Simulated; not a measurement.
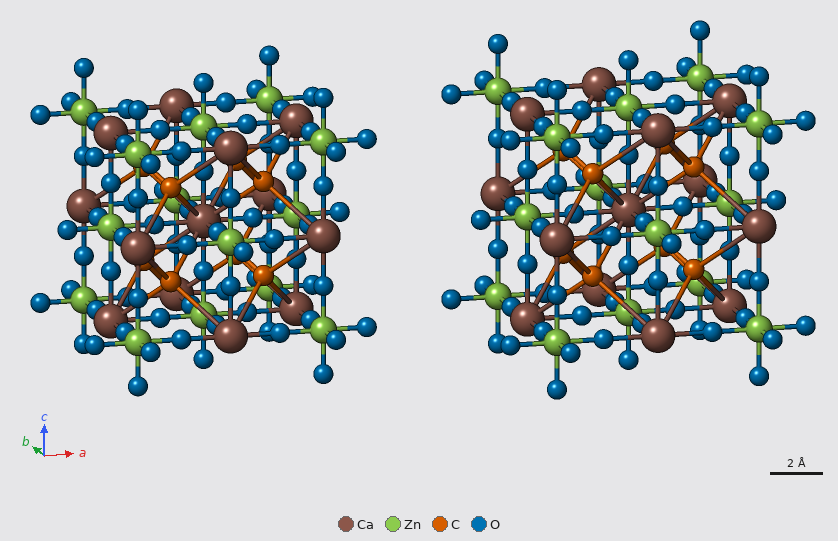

Two geometries of a crystal of CaZnC2O6 (built on the K2NaScF6 type) (coarse preliminary run), drawn at one scale. One is the start of a relaxation, the other its converged end. A ball-and-stick model of the conventional cell (4 times the calculation's cell), seen slightly off an axis. Lengths and directions refer to the drawn axes.

All numbers below come from an electronic-structure code, DFT PBE, scalar-relativistic, plane waves, PAW. Settings: plane-wave cutoff 420 eV; k-point mesh 4 × 4 × 4; occupations gaussian; smearing width 0.1 eV; collinear spin; cell and atoms relaxed; force threshold 0.04 eV/Å; at most 70 steps.

**Which of the two is the end point?**

The right one is the relaxed one. Case: K2NaScF6 type (Fm-3m, No. 225). The largest moves relative to the cell, 0.027 Å, are those of O atoms. C and Zn and Ca stay in place. Cell: a = b = c 7.530 → 8.208 Å (+9.0 %). Volume +29.5 %. Among the contacts that change: C–Ca 3.261 → 3.554 Å, Ca–O 2.001 → 2.209 Å, O–Zn 1.764 → 1.895 Å. The space group stays Fm-3m (No. 225). Over 6 accepted moves (8 points after the start) the energy falls by 212 meV per atom. Largest force component: 0.012 eV/Å at the start, 0.0011 eV/Å at the end. The pressure goes from 23.11 to 0.08 GPa. The SCF was repeated twice at an unchanged geometry on a basis and grid sized afresh for the cell, which shifted the energy by 33.5 meV per atom at most.

The PBE cell relaxation behind this (10 atoms in its input) took 59 s (wall time) on one thread of Arm Neoverse V2, with a peak memory of 0.46 GiB. The command was `dft run input.yaml --threads 1 --pin off --max-ram 2560MiB --backend cpu --events-out ev --progress --plain --runs-dir out`. The host was shared, and the program was a development build.
